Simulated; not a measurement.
# Stack of 1T-ZrS2 under arsenene, shifted by two thirds of the diagonal in a perpendicular field, part 3 of 3

Wanted: the out-of-plane response of the stack of 1T-ZrS2 under arsenene, shifted by two thirds of the diagonal. A positive field points along +c.

Plane-wave DFT, PBE-D3(BJ), built-in PAW (the session's first sound run).

So far. Step 7 (Single point, field -0.3 V/Å): The dipole is -0.147 e·Å, -0.174 e·Å from its value without field, and the gap 0.691 eV.

**8. Response, atoms held**

This step: plane-wave DFT, PBE-D3(BJ), built-in PAW; response to a field along the normal, atoms held.

The dipoles give the slope, and the difference of two potentials shows where the field is screened.

This step gave:

```yaml
equivalent_conductor_thickness_p_eps_0ae: 9.360 Å
distance_between_the_outer_atoms: 7.782 Å
```

The dipole of the cell by applied field:

```csv
applied field (V/Å),dipole of the cell (e·Å)
-0.300,-0.147
-0.100,-0.0307
0.000,0.0276
0.100,0.0862
0.500,0.325
```

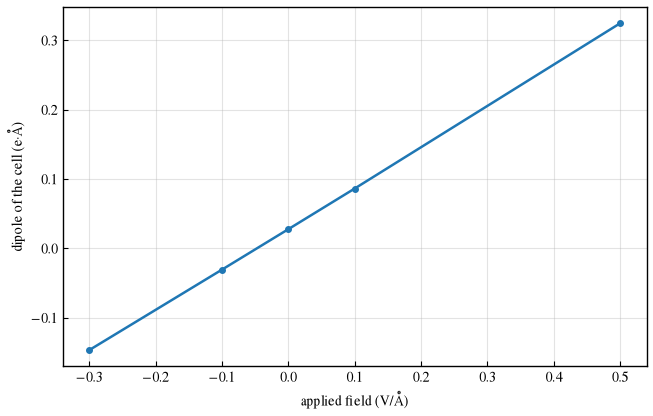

Dipole of the cell, plotted against applied field.

Local field over the applied field, running mean. From the potentials at -0.1 and 0.1 V/Å; running mean over 2.5 Å. Table of local field over applied field by z:

```csv
z (Å),local field over applied field
6,0.978
8,0.515
10,0.0525
12,0.0955
14,0.225
16,0.0218
18,0.477
20,0.961
```

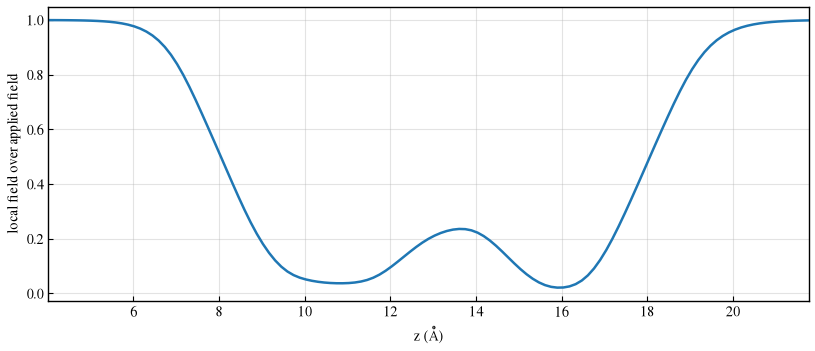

Local field over applied field, plotted against z.

The induced electron density oscillates, so the rows of the table below give means over windows of 1 Å about each position, cut where the curve ends. Its maxima inside the range that stand out by 2 % of the span (Å: e/Å³ per V/Å): 8.2: 0.00380, 10.6: 3.8e-4, 11.9: 1.5e-4, 14.3: 0.00163, 15.3: 8.1e-4. Its minima: 10.0: -6.5e-4, 11.5: -6.6e-5, 12.7: -0.00207, 15.0: 6.2e-4, 17.9: -0.00344.

Electrons, planar mean, per unit field. Table of induced electron density by z; means over each step:

```csv
z (Å),induced electron density (e/Å³ per V/Å)
5,1.1e-5
6,1.2e-4
7,9.7e-4
8,0.00320
9,0.00105
10,-1.3e-4
11,1.6e-4
12,-4.3e-4
13,-0.00135
14,0.00109
15,8.5e-4
16,-2.2e-5
17,-0.00110
18,-0.00299
19,-0.00117
20,-2.2e-4
21,-3.3e-5
```

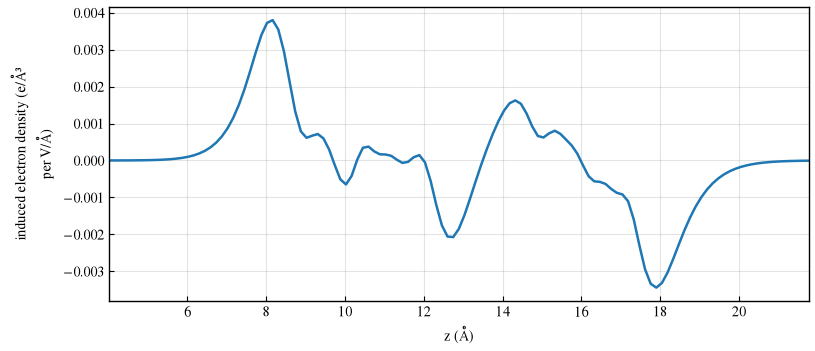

Induced electron density against z.

The smaller of the gaps on the path and on the k-mesh, counted as 0 under 0.03 eV. The gap by applied field:

```csv
applied field (V/Å),gap (eV)
-0.300,0.691
-0.100,0.538
0.000,0.468
0.100,0.404
0.500,0.211
```

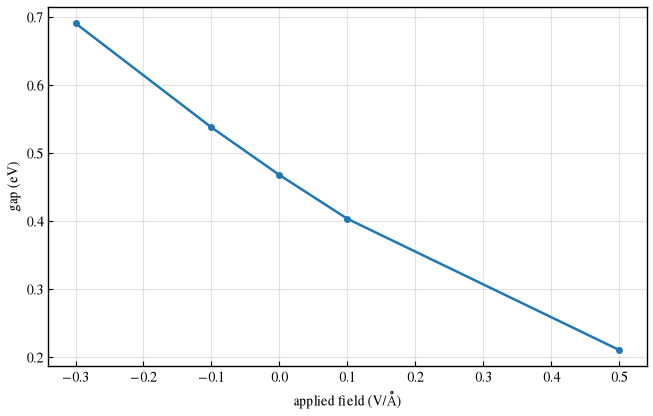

Gap against applied field.

By hand: between -0.1 and 0.1 V/Å the dipole changes by 0.1169 e·Å, a slope of 0.5847 e·Å²/V. A perfect conductor of thickness t has p = ε₀AEt, so t = 180.95 × 0.5847 / 11.305 = 9.36 Å (e/ε₀ = 180.95 V·Å, A in Å²).

The induced dipole is that of a conductor 9.36 Å thick.

**9. With spin-orbit coupling, k-mesh 12×12×1**

This step: plane-wave DFT, PBE, fully relativistic PAW with spin-orbit coupling.

Heavy atoms split their bands by spin-orbit coupling, so this run uses fully relativistic files and two-component states.

input.yaml

```yaml
crystal:
  lattice:
    - [3.6129434884, 0.0, 0.0]
    - [-1.8064717442, 3.1289008434, 0.0]
    - [0.0, 0.0, 25.7821576241]
  atoms:
    - { symbol: S, position: [0.6666666667, 0.3333333333, 0.3490786198] }
    - { symbol: Zr, position: [0.0, 0.0, 0.40632987] }
    - { symbol: S, position: [0.3333333333, 0.6666666667, 0.4635034798] }
    - { symbol: As, position: [0.3333333333, 0.6666666667, 0.5971521443] }
    - { symbol: As, position: [0.0, 0.0, 0.6509213802] }
kpoints:
  mp_grid: { grid: [12, 12, 1] }
  band_path:
    path: [[0, 0, 0], [0.5, 0, 0], [0.33333333, 0.33333333, 0], [0, 0, 0]]
    npoints: 16
hamiltonian:
  xc: pbe
  pseudopotentials: { kind: paw_fr }
magnetization:
  noncollinear: true
  spin_orbit: true
scf:
  occupations: { method: fermi_dirac, width: 0.05 }
  convergence: { dr2_threshold: 1.0e-09 }
efield:
  axis: 3
  dipole_correction: true
  ramp_position: 0.97
  ramp_width: 0.06
  amplitude: 0
output:
  write_potential: true
  write_density: true
  volumetric_format: npy
```

Run with:

```bash
dft run input.yaml --threads 4 --pin off --max-ram 6144MiB --backend cpu --events-out ev --progress --plain --runs-dir out
```

Numbers of over 12 decimals in the logs are rounded to 6 here.

Log:

```text
[...]
non-collinear run that drives no moment, with spin-orbit: no starting moment large enough to seed its density (crystal.atoms[].spin), no starting occupations that ask for one, no magnetisation constraint and no magnetic field, so the semilocal B_xc is pinned to zero
Crystal: 5 atoms, lattice volume = 291.455 Å³
Basis set: ecut = 420 eV, 5619 PW (Γ)
Bands: 66, of which v1, the nominal top of the filled ones, is band 54 counted from 1 (53 counted from 0)
Symmetry: 6 space group operations + 6 with time reversal
[...]
k-points: 19 of 144 (time reversal used)
Projection manifold: j_resolved (fully-relativistic pseudo-atomic orbitals)
[...]
SCF iter   1: F=—  HF=-15706.864807 eV  |F-HF|=—  |Δ(HF+E_count)|=         —  Δρ=2.57e-2  dr2=3.47e0  dr2_m=0.00e0 (ungated)  ethr=3.10e-3  |M|=0.00e0 ∫|m|=0.00e0 μB  |m|>n=0.0e0 m-floor=0.0e0 τ_xc=0.0e0  β_m=1.00  p=0.000 e·Å  D=1.42e-8 V/Å  ΔV_dip=-0.00 eV  dr2_dipole=2.54e-1  V_vac-E_F(+/−)=6.21/6.21 eV  ⟨swp⟩=7.0  Hψ=5805  notcnv=0  defer=5
[...]
spin=Noncollinear: LDOS preconditioning applied to the charge; magnetization (m_x, m_y, m_z) channels mix plain (no charge-response kernel on spin).
SCF iter   2: F=—  HF=-15706.560620 eV  |F-HF|=—  |Δ(HF+E_count)|=   3.04e-1  Δρ=2.11e-2  dr2=1.75e0  dr2_m=0.00e0 (ungated)  ethr=3.10e-3  |M|=0.00e0 ∫|m|=0.00e0 μB  |m|>n=0.0e0 m-floor=0.0e0 τ_xc=0.0e0  β_m=0.80  p=-0.053 e·Å  D=-3.27e-2 V/Å  ΔV_dip=0.84 eV  dr2_dipole=3.28e-2  V_vac-E_F(+/−)=5.56/4.72 eV  ⟨swp⟩=3.3  Hψ=2755  notcnv=0  defer=60
[...]
SCF iter  12: F=-15705.980814 eV  HF=-15705.980814 eV  |F-HF|=2.15e-10  |Δ(HF+E_count)|=  2.46e-10  Δρ=5.69e-7  dr2=9.04e-10  dr2_m=0.00e0 (ungated)  ethr=1.85e-12  |M|=0.00e0 ∫|m|=0.00e0 μB  |m|>n=0.0e0 m-floor=0.0e0 τ_xc=0.0e0  p=0.028 e·Å  D=1.74e-2 V/Å  ΔV_dip=-0.45 eV  dr2_dipole=1.53e-10  V_vac-E_F(+/−)=5.14/5.59 eV  ⟨swp⟩=11.4  Hψ=5542  notcnv=0
SCF 1 converged in 12 iterations: F = -15705.980814 eV  dr2 = 9.04e-10
[...]
SCF converged after 12 iterations
Magnetization: |M| = 0.0000 μB,  M = (+0.0000, +0.0000, +0.0000) μB
Absolute magnetization: 0.0000 μB (∫|m|)
  site 0: m = (+0.0000, +0.0000, +0.0000) μB, |m| = 0.0000 μB  (R = 1.05 Å)
  site 1: m = (+0.0000, +0.0000, +0.0000) μB, |m| = 0.0000 μB  (R = 1.05 Å)
  site 2: m = (+0.0000, +0.0000, +0.0000) μB, |m| = 0.0000 μB  (R = 1.05 Å)
  site 3: m = (+0.0000, +0.0000, +0.0000) μB, |m| = 0.0000 μB  (R = 1.03 Å)
  site 4: m = (+0.0000, +0.0000, +0.0000) μB, |m| = 0.0000 μB  (R = 1.03 Å)
Free energy (F): -15705.980814 eV
[...]
Internal energy: -15705.980152 eV  (E = F + TS)
E sigma→0 (E₀):  -15705.980483 eV
Entropy (-TS):   -0.000662 eV (-0.132 meV/atom)
Fermi energy:    -0.021893 eV
Dipole field:    D = 0.017413 V/Å  (p = 0.028047 e·Å, saw-weighted, corrected)
Work function:   Φ+ = 5.1446 eV   Φ− = 5.5936 eV
[...]
--- Band table (eV; the first three rows and the last of 19) ---
  k-point 0: bands = [... 50 lower, -0.3121, -0.3121, -0.1694, -0.1694, 0.8780, 0.8780, 0.8805, 0.8805, ... 8 higher]
  k-point 1: bands = [... 50 lower, -0.5589, -0.5232, -0.3678, -0.3654, 0.9398, 0.9421, 1.1339, 1.1342, ... 8 higher]
  k-point 2: bands = [... 50 lower, -0.9608, -0.9559, -0.3647, -0.3543, 0.8486, 0.8523, 1.6268, 1.6273, ... 8 higher]
  k-point 18: bands = [... 50 lower, -2.2388, -2.1718, -1.9908, -1.9321, 1.7032, 1.7071, 1.7395, 1.7426, ... 8 higher]
```

It took 83 s on 4 threads of Arm Neoverse V2, shared host; peak memory 2.1 GiB.

Numbers from this step:

* energy at zero smearing: -15705.9805 eV
* dipole along the normal: 0.02805 e·Å
* gap along the path: 0.3517 eV
* smallest direct gap along the path: 1.047 eV
* step between the vacuum levels: -0.4489 eV
* ionisation energy, upper face: 5.292 eV
* electron affinity, upper face: 4.940 eV
* ionisation energy, lower face: 5.741 eV
* gap, the smaller of path and mesh: 0.3517 eV

The electronic bands at the labelled points (eV, zero at the Fermi level of the run, which the smearing sets inside the gap):

```csv
point,band 51,band 52,band 53,band 54,band 55,band 56,band 57,band 58
Γ,-0.29,-0.29,-0.15,-0.15,0.90,0.90,0.90,0.90
M,-1.72,-1.72,-1.57,-1.57,0.20,0.20,1.77,1.77
K,-2.22,-2.15,-1.97,-1.91,1.73,1.73,1.76,1.76
Γ,-0.29,-0.29,-0.15,-0.15,0.90,0.90,0.90,0.90
```

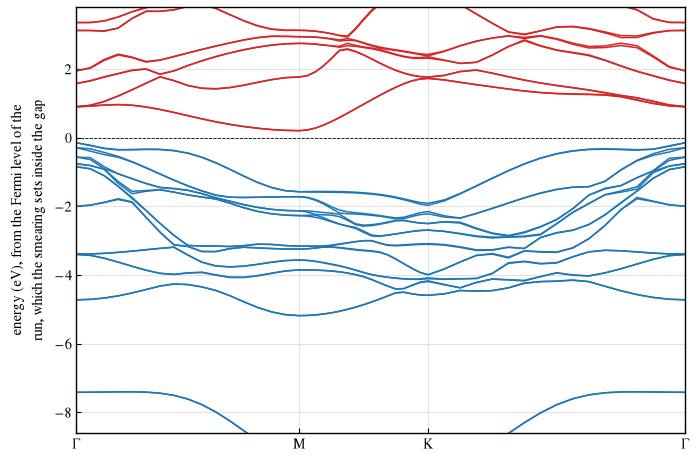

Electronic bands along the path; lines of filled and empty bands in two colours.

The gap is 0.35 eV, with the valence edge 5.29 eV and the conduction edge 4.94 eV under the upper vacuum level.

**10. With spin-orbit coupling, k-mesh 12×12×1, field 0.3 V/Å**

The same in a field along the normal.

Changes to input.yaml since step 9:

```diff
@@ -13,5 +13,3 @@
   mp_grid: { grid: [12, 12, 1] }
-  band_path:
-    path: [[0, 0, 0], [0.5, 0, 0], [0.33333333, 0.33333333, 0], [0, 0, 0]]
-    npoints: 16
+  band_path: { path: [[0, 0, 0], [0.12, 0, 0]], npoints: 24 }
 hamiltonian:
@@ -30,3 +28,3 @@
   ramp_width: 0.06
-  amplitude: 0
+  amplitude: 0.3
 output:
```

Log:

```text
[...]
Crystal: 5 atoms, lattice volume = 291.455 Å³
Basis set: ecut = 420 eV, 5619 PW (Γ)
Bands: 66, of which v1, the nominal top of the filled ones, is band 54 counted from 1 (53 counted from 0)
Symmetry: 6 space group operations + 6 with time reversal
[...]
k-points: 19 of 144 (time reversal used)
[...]
k-point 1: bands = [... 50 lower, -0.4459, -0.4179, -0.2582, -0.2570, 0.8964, 0.8994, 1.0908, 1.0910, ... 8 higher]
  k-point 2: bands = [... 50 lower, -0.8490, -0.8451, -0.2621, -0.2549, 0.8055, 0.8104, 1.5832, 1.5835, ... 8 higher]
  k-point 18: bands = [... 50 lower, -2.1190, -2.0487, -1.9100, -1.8491, 1.6637, 1.6644, 1.8539, 1.8539, ... 8 higher]
[key lines of the parts left out:]
SCF converged after 12 iterations
Magnetization: |M| = 0.0000 μB,  M = (+0.0000, +0.0000, +0.0000) μB
Free energy (F): -15706.015806 eV
Fermi energy:    0.008758 eV
Dipole field:    D = 0.127808 V/Å  (p = 0.205858 e·Å, saw-weighted, corrected)
```

It took 63 s on 4 threads; peak memory 2.1 GiB.

Numbers from this step:

```yaml
energy_at_zero_smearing: -15706.0148 eV
dipole_along_the_normal: 0.2059 e·Å
gap_along_the_path: 0.8918 eV
smallest_direct_gap_along_the_path: 0.8918 eV
gap_the_smaller_of_path_and_mesh: 0.1936 eV
```

The dipole is 0.206 e·Å, and the gap 0.194 eV.

**11. Spin splitting near the zone centre**

This step: plane-wave DFT, PBE, fully relativistic PAW with spin-orbit coupling; spin splitting near the zone centre.

Levels that meet at the zone centre are followed outwards; a split that grows in proportion to k gives the Rashba parameter as ΔE/2k.

Numbers from this step:

```
largest split over 2k that stays linear in k : 0.3038 eV Å
```

Groups of levels that meet at the zone centre and whose split, tested at two k, grows in proportion to k or stays under 1 meV; groups that fail this test are left out. Spin splitting, by row:

```csv
level at the first point (eV from the Fermi level),states,split at k = 0.030 1/A (eV),split over 2k (eV Å)
-2.068,2,0.0012,0.01992
-0.9243,2,2.00e-4,0
-0.8393,2,0,0
-0.4889,2,0.0183,0.3038
1.574,2,0.0053,0.08798
1.963,2,0.0087,0.1444
```

**12. A changed input**

This step: plane-wave DFT, PBE-D3(BJ), built-in PAW.

A run with a changed input: it repeats the earlier run at 0.1 V/Å with efield.dipole_correction from true to false and efield.amplitude from 0.1 to 0.2.

input.yaml, the sections that differ from step 10:

```yaml
kpoints:
  mp_grid: { grid: [18, 18, 1] }
  band_path:
    path: [[0, 0, 0], [0.5, 0, 0], [0.33333333, 0.33333333, 0], [0, 0, 0]]
    npoints: 16
hamiltonian:
  xc: pbe
  dispersion: d3bj
scf:
  occupations: { method: fermi_dirac, width: 0.05 }
  convergence: { dr2_threshold: 1.0e-10 }
efield:
  axis: 3
  dipole_correction: false
  ramp_position: 0.97
  ramp_width: 0.06
  amplitude: 0.2
# crystal, output: as in step 10
# magnetization: removed
```

Log:

```text
[...]
Crystal: 5 atoms, lattice volume = 291.455 Å³
Basis set: ecut = 420 eV, 5619 PW (Γ)
Bands: 33, of which v1, the nominal top of the filled ones, is band 27 counted from 1 (26 counted from 0)
Symmetry: 6 space group operations
[...]
k-points: 37 of 324 (time reversal used)
[...]
SCF iter   1: F=—  HF=-15706.397427 eV  |F-HF|=—  |Δ(HF+E_count)|=         —  Δρ=6.21e-3  dr2=2.49e0  ethr=1.77e-3  p=0.062 e·Å  V_vac-E_F(+/−)=7.47/2.97 eV  ⟨swp⟩=6.9  Hψ=5422  notcnv=0
[...]
SCF iter  13: F=-15706.265503 eV  HF=-15706.265503 eV  |F-HF|=4.18e-11  |Δ(HF+E_count)|=  5.46e-11  Δρ=3.63e-8  dr2=1.64e-11  ethr=1.00e-12  p=0.230 e·Å  V_vac-E_F(+/−)=7.42/3.21 eV  ⟨swp⟩=8.9  Hψ=3379  notcnv=0
SCF 1 converged in 13 iterations: F = -15706.265503 eV  dr2 = 1.64e-11
[...]
SCF converged after 13 iterations
Free energy (F): -15706.265503 eV
[...]
Internal energy: -15706.263560 eV  (E = F + TS)
E sigma→0 (E₀):  -15706.264531 eV
Entropy (-TS):   -0.001943 eV (-0.389 meV/atom)
Fermi energy:    -0.008162 eV
Dipole field:    D = 0.142894 V/Å  (p = 0.230157 e·Å, saw-weighted)
Work function:   not extracted (applied field tilts the vacuum); planar V_es + V_field profile in the machine report
[...]
--- Band table (eV; the first three rows and the last of 37) ---
  k-point 0: bands = [... 23 lower, -0.8889, -0.3501, -0.1524, -0.1524, 0.8210, 0.8210, 1.5786, 1.9938, ... 2 higher]
  k-point 1: bands = [... 23 lower, -0.9907, -0.6112, -0.3258, -0.2475, 0.8637, 0.9434, 1.6827, 2.3187, ... 2 higher]
  k-point 2: bands = [... 23 lower, -1.4272, -1.2208, -0.4919, -0.2832, 0.8763, 1.2316, 1.8425, 2.5239, ... 2 higher]
  k-point 36: bands = [... 23 lower, -2.8140, -2.5824, -2.0550, -1.8599, 1.6492, 1.8773, 2.2678, 2.3122, ... 2 higher]
```

Wall time 15 s (4 threads); peak memory 0.79 GiB.

```csv
quantity,this run,earlier run,difference
dipole along the normal (e·Å),0.2302,0.08621,0.14
gap along the path (eV),0.2740,0.4036,-0.13
smallest direct gap along the path (eV),0.9219,1.037,-0.11
```

The applied field differs, and the slope found earlier predicts a dipole of 0.145 e·Å; this run gives 0.230 e·Å, 0.085 e·Å more.

With the dipole correction off, the periodic images add a field of their own to the typed one.

Besides the dipole, what moves beyond 0.01 in its unit (for the dipole 0.5 % and 5e-5 e·Å): gap along the path (-0.13 eV) and smallest direct gap along the path (-0.115 eV).

These numbers are not those of the isolated slab.

**13. Outcome**

```yaml
gap_without_field: 0.468 eV
ionisation_energy_upper_face: 5.42 eV
electron_affinity_upper_face: 4.95 eV
step_between_the_vacuum_levels: -0.441 eV
equivalent_conductor_thickness_atoms_held: 9.36 Å
largest_split_over_2k_that_stays_linear_in_k_at_0p3_v_a: 0.304 eV Å
```

In words: The induced dipole equals that of a perfect conductor 9.36 Å thick, while the outer atoms lie 7.78 Å apart; an out-of-plane ε follows only once a thickness t is chosen, by 1 − 1/ε = 9.36 Å / t. The two faces differ: the vacuum level above lies 0.44 eV lower than the one below. The gap goes from 0.47 eV to 0.21 eV at 0.5 V/Å. With the field reversed the gap is 0.69 eV at -0.3 V/Å. Semilocal functionals give gaps that are too small, and excitons are not included. The field series itself is without spin-orbit coupling.

[Logs are printed without paths, hosts, clocks, repeated set-up lines and the standing remarks that a program may print on its own settings, such as how far it seeks lower states.]

[Hosts, paths, dates, database ids (printed as entryN), source tags and the programs' standing remarks are cut or masked in the printed files.]

[Maps of the electrostatic potential energy from the program leave out the sawtooth potential of an applied field or a dipole correction, so their vacuum need not be flat; planar profiles and work functions include it.]
